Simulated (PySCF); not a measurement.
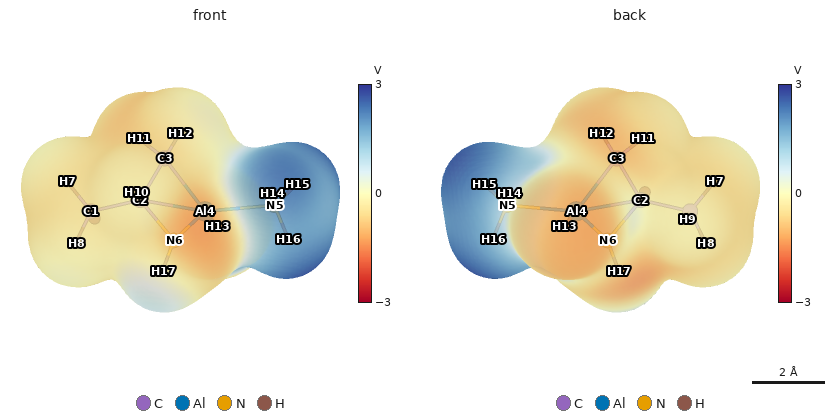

Figure. C$_{3}$H$_{11}$AlN$_{2}$. The molecular electrostatic potential painted on the density surface at 0.002 e/bohr³, seen from the front and from behind; red is negative and blue positive.

Geometry: GFN2-xTB.

Theory: PBE0/pcSseg-1, SCF density, gas phase, non-relativistic (PySCF 2.14.0).

```
atom    x (Å)    y (Å)    z (Å)
   C  -2.3088   0.0851  -0.6269
   C  -0.9970  -0.5931  -0.2475
   C  -0.4445  -0.0686   1.0992
  Al   0.8801   0.8614  -0.0912
   N   2.7680   0.0301   0.1882
   N   0.0786  -0.2818  -1.2153
   H  -3.0917  -0.1590   0.0889
   H  -2.6351  -0.2278  -1.6185
   H  -2.1539   1.1636  -0.6357
   H  -1.1630  -1.6793  -0.2232
   H  -1.2209   0.4544   1.6591
   H  -0.1337  -0.9115   1.7253
   H   1.3109   2.3403  -0.2136
   H   2.6367  -0.9629   0.3678
   H   3.3349   0.4278   0.9311
   H   3.2684   0.1275  -0.6918
   H  -0.1362  -0.5941  -2.1527
```

Question: Where is the surface potential most negative and most positive?

Answer: The most negative region (about −1.3 V) lies over N6, the most positive (about +2.6 V) over H15 and H16. N6 is a likely acceptor of a hydrogen bond.

Question: How polar is the molecule by this calculation?

Answer: Its dipole moment is 5.39 D.

Time and hardware: the PBE0/pcSseg-1 NMR shielding run behind this (17 atoms in its input) took 29 s on one thread of Arm Neoverse V1, with a peak memory of 0.75 GiB. The host was shared, so the time is rough.
